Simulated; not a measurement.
# Geometry relaxation of CH5Si

System: CH5Si, multiplicity 2.
Method: wB97X-V/def2-SVP, UKS.

Figures and captions count atoms from 1; the log counts them from 0 in places.

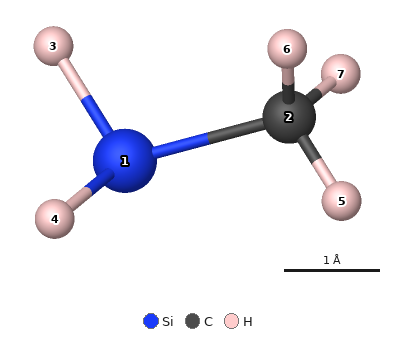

*The structure as given in the input (ball-and-stick view, seen at a tilt; atoms are numbered from 1 in the order of the input).*

## Input file
```yaml
crystal:
  periodic: [false, false, false]
  atoms:
    - symbol: Si
      position_ang: [-0.379200, -0.602800, 0.247400]
    - symbol: C
      position_ang: [1.068600, -1.271000, -0.713200]
    - symbol: H
      position_ang: [-0.075100, -0.581600, 1.713400]
    - symbol: H
      position_ang: [-1.590400, -1.434700, 0.023400]
    - symbol: H
      position_ang: [0.849500, -1.270200, -1.783000]
    - symbol: H
      position_ang: [1.292800, -2.296000, -0.407900]
    - symbol: H
      position_ang: [1.959900, -0.662200, -0.545500]
basis:
  gaussian:
    orbitals: def2-SVP
magnetization:
  spin_polarized: true
  initial_magnetization: 1
hamiltonian:
  xc: {name: wB97X-V}
relax: {}
```

Machine: 1 thread of Arm Neoverse V1, 24 GiB of memory available, shared host.

Command:
```bash
dft run input.yaml --threads 1 --pin off --max-ram 3480MiB --events-out events.jsonl --progress --plain --runs-dir runs
```

## What the program printed
```
The last accepted step is kept in runs//last_step.txt (removed where the run ends without a failure and the disk answers)
Functional definition: wB97X-V
  name "wB97X-V"
  parameter omega = 0.3/bohr
  parameter cx = 0.167
  parameter cx1 = 0.603
  parameter cx2 = 1.194
  parameter css0 = 0.556
  parameter css1 = -0.257
  parameter cos0 = 1.219
  parameter cos1 = -1.850
  parameter b = 6.0
  parameter c = 0.01
  exchange = spin_sum(e_x_unif_sr(omega)*poly(b97_u_x, 1 - cx, cx1, cx2)) + cx*exact_x_sr(omega) + exact_x_lr(omega)
  correlation = spin_sum(e_c_pw_same_spin*poly(b97_u_same, css0, css1))
      + integral(e_c_pw_opposite_spin*poly(b97_u_opposite, cos0, cos1)) + vv10(b, c)
609 factors; integrals over basis functions are off by at most 3.6e-4 eV
238 factors; integrals over basis functions are off by at most 5.5e-7 eV
mean field evaluation 1: about -8988.0084 eV, gradient 1.9e1 eV
mean field evaluation 2: about -8988.9246 eV, gradient 1.3e1 eV
mean field evaluation 4: about -8989.7785 eV, gradient 1.9e-1 eV
mean field evaluation 8: about -8989.7844 eV, gradient 5.9e-3 eV
mean field evaluation 16: about -8989.7844 eV, gradient 3.0e-5 eV
mean field -8989.78440117 eV, -330.3684832483 hartree, gradient 3.0e-5 eV, S^2 0.751098; 0 other end points of the search recorded, 0 dependent functions left out
the calculation of the forces begins
reference -8989.78440019 eV, -330.3684832124 hartree; 13, 12 occupied and 44, 45 virtual orbitals, 609 factors
relax step   1: F+E_penalty+E_count = -8989.78440117 eV  Δ(F+E_penalty+E_count) = +0.000e0 eV  max|allowed force component| = 3.685e-1 eV/Å  Δτ_max = 0.0000 Å  (24 SCF iters, accepted)
these checks for a lower state are left out or cut short: starts, cluster_reference, orbital_swaps, neighbouring_geometries, increment
609 factors; integrals over basis functions are off by at most 3.7e-4 eV
238 factors; integrals over basis functions are off by at most 5.5e-7 eV
mean field -8989.79851821 eV, -330.3690020398 hartree, gradient 1.5e-5 eV, S^2 0.751167; 0 other end points of the search recorded, 0 dependent functions left out
the calculation of the forces begins
reference -8989.79851722 eV, -330.3690020036 hartree; 13, 12 occupied and 44, 45 virtual orbitals, 609 factors
relax step   2: F+E_penalty+E_count = -8989.79851821 eV  Δ(F+E_penalty+E_count) = -1.412e-2 eV  max|allowed force component| = 1.629e-1 eV/Å  Δτ_max = 0.0318 Å  (25 SCF iters, accepted)
these checks for a lower state are left out or cut short: starts, cluster_reference, orbital_swaps, neighbouring_geometries, increment
609 factors; integrals over basis functions are off by at most 3.8e-4 eV
238 factors; integrals over basis functions are off by at most 5.5e-7 eV
mean field -8989.80046159 eV, -330.3690734579 hartree, gradient 7.5e-6 eV, S^2 0.751146; 0 other end points of the search recorded, 0 dependent functions left out
the calculation of the forces begins
reference -8989.80046061 eV, -330.3690734217 hartree; 13, 12 occupied and 44, 45 virtual orbitals, 609 factors
relax step   3: F+E_penalty+E_count = -8989.80046159 eV  Δ(F+E_penalty+E_count) = -1.943e-3 eV  max|allowed force component| = 3.516e-2 eV/Å  Δτ_max = 0.0101 Å  (24 SCF iters, accepted)
these checks for a lower state are left out or cut short: starts, cluster_reference, orbital_swaps, neighbouring_geometries, increment
609 factors; integrals over basis functions are off by at most 3.8e-4 eV
238 factors; integrals over basis functions are off by at most 5.5e-7 eV
mean field -8989.80051589 eV, -330.3690754531 hartree, gradient 3.4e-5 eV, S^2 0.751143; 0 other end points of the search recorded, 0 dependent functions left out
the calculation of the forces begins
reference -8989.80051490 eV, -330.3690754169 hartree; 13, 12 occupied and 44, 45 virtual orbitals, 609 factors
relax step   4: F+E_penalty+E_count = -8989.80051589 eV  Δ(F+E_penalty+E_count) = -5.429e-5 eV  max|allowed force component| = 7.951e-3 eV/Å  Δτ_max = 0.0016 Å  (20 SCF iters, accepted)
609 factors; integrals over basis functions are off by at most 3.8e-4 eV
238 factors; integrals over basis functions are off by at most 5.5e-7 eV
mean field evaluation 32: about -8989.7953 eV, gradient 2.6e-2 eV
```

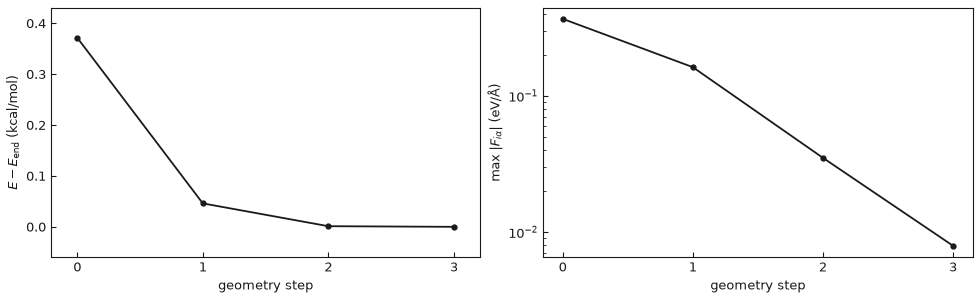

*Progress of the relaxation, step by step (the first geometry is step 0 here and step 1 in the log).*

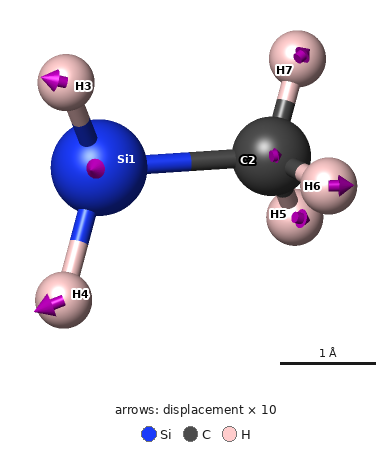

*The starting structure with the displacements as pink arrows, magnified 10 times (ball-and-stick view, seen at a tilt). The two geometries are laid on each other by the best rigid fit.*

H4 moves most after the best rigid fit: 0.034 Å. Largest moves by element: H 0.034 Å, Si 0.023 Å, C 0.012 Å. Distances before and after: Si1–C2 1.862 → 1.887 Å, Si1–H4 1.486 → 1.497 Å, C2–H5 1.092 → 1.102 Å. After 3 geometry steps the energy has fallen by 0.37 kcal/mol. Largest force component: 0.37 eV/Å at the start, 0.008 eV/Å at the end. (Atoms are counted from 1 in the order of the input.)

```
mean field -8989.80051589 eV, -330.3690754531 hartree, gradient 3.4e-5 eV, S^2 0.751143; 1 other end points of the search recorded, 0 dependent functions left out
the calculation of the forces begins
reference -8989.80051490 eV, -330.3690754169 hartree; 13, 12 occupied and 44, 45 virtual orbitals, 609 factors
Total energy: -8989.80051490 eV, -330.3690754169 hartree
Atom 0 at    -0.388208    -0.612081     0.265870 Å, force    -0.003856     0.000846     0.003841 eV/Å
Atom 1 at     1.078322    -1.272741    -0.720769 Å, force     0.007951    -0.002689    -0.007259 eV/Å
Atom 2 at    -0.091718    -0.568089     1.732374 Å, force     0.000730    -0.000763    -0.000476 eV/Å
Atom 3 at    -1.622291    -1.425910     0.030922 Å, force     0.000344     0.000231    -0.000746 eV/Å
Atom 4 at     0.859697    -1.273695    -1.800743 Å, force    -0.000504    -0.000100     0.001595 eV/Å
Atom 5 at     1.313548    -2.308848    -0.419477 Å, force    -0.002909     0.002151     0.002570 eV/Å
Atom 6 at     1.976748    -0.657138    -0.553577 Å, force    -0.001756     0.000324     0.000474 eV/Å
Dipole moment:     0.130519    -0.054254    -0.090184 e Å
```

## Trajectory as extended XYZ (Å, eV, eV/Å), 4 frames, from step=1 to step=4
```
7
Properties=species:S:1:pos:R:3:forces:R:3 step=1 energy=-8989.78440
Si   -0.3792   -0.6028    0.2474   -0.1780   0.1162   0.3581
C     1.0686   -1.2710   -0.7132    0.0621   0.1235  -0.1104
H    -0.0751   -0.5816    1.7134   -0.0244   0.0641   0.0206
H    -1.5904   -1.4347    0.0234   -0.2084  -0.0646  -0.0464
H     0.8495   -1.2702   -1.7830   -0.0160  -0.0337  -0.3517
H     1.2928   -2.2960   -0.4079    0.0735  -0.3685   0.1036
H     1.9599   -0.6622   -0.5455    0.2911   0.1631   0.0261
7
Properties=species:S:1:pos:R:3:forces:R:3 step=2 energy=-8989.79852
Si   -0.3824   -0.6221    0.2651   -0.1439   0.1629   0.1032
C     1.0768   -1.2712   -0.7207    0.0637  -0.0428  -0.0271
H    -0.0897   -0.5637    1.7336    0.0008  -0.0302  -0.0355
H    -1.6208   -1.4261    0.0271   -0.0015  -0.0300   0.0066
H     0.8596   -1.2720   -1.7985   -0.0241  -0.0019  -0.0761
H     1.3082   -2.3045   -0.4187    0.0449  -0.1064   0.0101
H     1.9745   -0.6589   -0.5534    0.0602   0.0484   0.0187
7
Properties=species:S:1:pos:R:3:forces:R:3 step=3 energy=-8989.80046
Si   -0.3872   -0.6132    0.2655   -0.0327   0.0198   0.0243
C     1.0779   -1.2726   -0.7205    0.0352  -0.0239  -0.0207
H    -0.0922   -0.5670    1.7324    0.0031  -0.0031  -0.0050
H    -1.6221   -1.4260    0.0312    0.0023  -0.0019  -0.0021
H     0.8596   -1.2730   -1.8005   -0.0016   0.0002   0.0011
H     1.3135   -2.3091   -0.4201   -0.0038   0.0070   0.0009
H     1.9767   -0.6575   -0.5533   -0.0024   0.0018   0.0015
7
Properties=species:S:1:pos:R:3:forces:R:3 step=4 energy=-8989.80052
Si   -0.3882   -0.6121    0.2659   -0.0039   0.0008   0.0038
C     1.0783   -1.2727   -0.7208    0.0080  -0.0027  -0.0073
H    -0.0917   -0.5681    1.7324    0.0007  -0.0008  -0.0005
H    -1.6223   -1.4259    0.0309    0.0003   0.0002  -0.0007
H     0.8597   -1.2737   -1.8007   -0.0005  -0.0001   0.0016
H     1.3135   -2.3088   -0.4195   -0.0029   0.0022   0.0026
H     1.9767   -0.6571   -0.5536   -0.0018   0.0003   0.0005
```

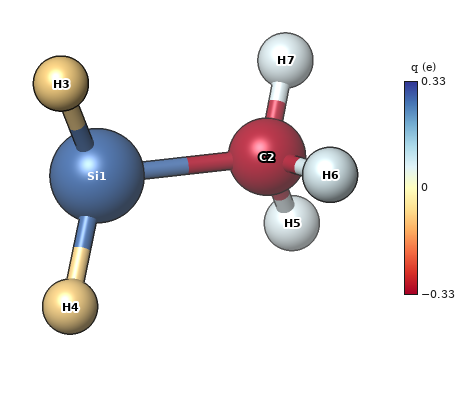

*Mulliken charges, as the colour of each atom (ball-and-stick view, seen at a tilt; atoms are numbered from 1 in the order of the input).*

By element: Si +0.27, C −0.31 and H −0.08 to +0.07 e.

## Results in brief

| quantity | value |
| --- | --- |
| outcome | converged |
| total energy | −330.369075 hartree |
| basis functions | 57 |
| largest force | 0.011 eV/Å |
| ⟨S²⟩ | 0.751 |
| SCF solution under orbital rotations | stable |
| dipole moment | 0.81 D |
| wall time | 34 s |
| peak memory | 0.2 GiB |
